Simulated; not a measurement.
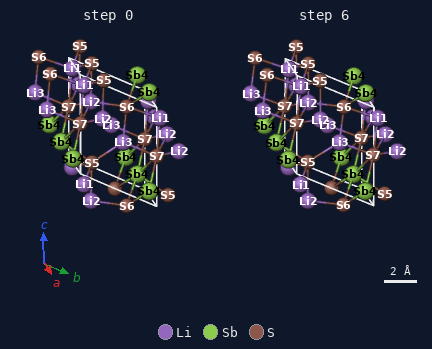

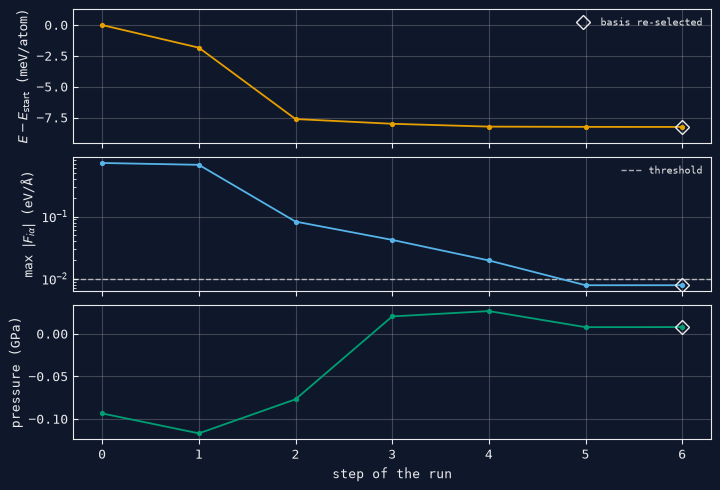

First and last geometry of a relaxation of crystalline Li3SbS3 (built on the In3AsSe3-8 type type), with the history of the run. The picture is a ball-and-stick view of the cell of the calculation, reduced to other axes, seen slightly off an axis. Lengths and directions refer to the drawn axes.

Case: shaken.

Computed with DFT, PBEsol, plane waves, PAW.

Input file:
```yaml
crystal:
  lattice:
    - [6.0298428451, -2.0231308002, -1.1367819254]
    - [6.0256052512, 2.007930406, -1.1320324981]
    - [-2.1188395992, 0.0094421731, 6.2308123128]
  atoms:
    - { symbol: Li, position: [0.0068001236, 0.0374247304, 0.9079447794] }
    - { symbol: Li, position: [0.5906782425, 0.6093363895, 0.7234174713] }
    - { symbol: Li, position: [0.7939859174, 0.7973752607, 0.4787607797] }
    - { symbol: Sb, position: [0.4244888758, 0.4120109569, 0.1720822505] }
    - { symbol: S, position: [0.6006920288, 0.6114370628, 0.1151461505] }
    - { symbol: S, position: [0.8210791141, 0.8122668543, 0.8558510503] }
    - { symbol: S, position: [0.0034150501, -0.0043867471, 0.507536367] }
kpoints:
  mp_grid: { grid: [6, 6, 4] }
hamiltonian:
  xc: pbesol
scf:
  occupations: { method: fermi_dirac, width: 0.05 }
relax:
  f_tol: 0.01
  cell: {}
  max_steps: 120
```

Launched with:
```bash
dft run input.yaml --threads 4 --pin off --max-ram 4608MiB --backend cpu --events-out ev --progress --plain --runs-dir out
```

Read the history and describe the run.

It converged. Over 5 accepted moves (6 points after the start) the energy falls by 8.3 meV per atom. The largest force component goes from 0.73 to 0.0079 eV/Å. Pressure: −0.09 GPa at the start and 0.01 GPa at the end. At 1 point the geometry stayed and the basis and grid were re-selected for the new cell (energy shift of less than 0.05 meV per atom at most each time). The largest move relative to the cell is that of Sb4, 0.068 Å roughly along [−1 −1 −1]. Largest moves by element: Sb 0.068 Å, Li 0.067 Å, S 0.057 Å. The drawn cell changes as follows: a 4.031 → 4.037 Å (+0.2 %), b 6.451 → 6.454 Å (0.0 %), c 6.581 → 6.520 Å (−0.9 %), α 117.8° → 116.9°, γ 108.1° → 107.8°; the volume changes by +0.4 %. Near-neighbour distances that change, for instance: Sb4–S7 2.797 → 2.867 Å, Sb4–S7 (another image) 2.777 → 2.846 Å, Li1–S7 2.512 → 2.447 Å, Li2–S7 2.380 → 2.443 Å. Among the angles between lasting bonds that change: Li2–S7–Li3 103.9° → 108.4°, Li3–S5–Sb4 111.4° → 115.4°, S6–Li3–S7 110.1° → 106.1°. The space group stays P1 (No. 1). Cost: 43 s on 4 threads of Arm Neoverse V1, on a shared host, peak memory 0.6 GiB.
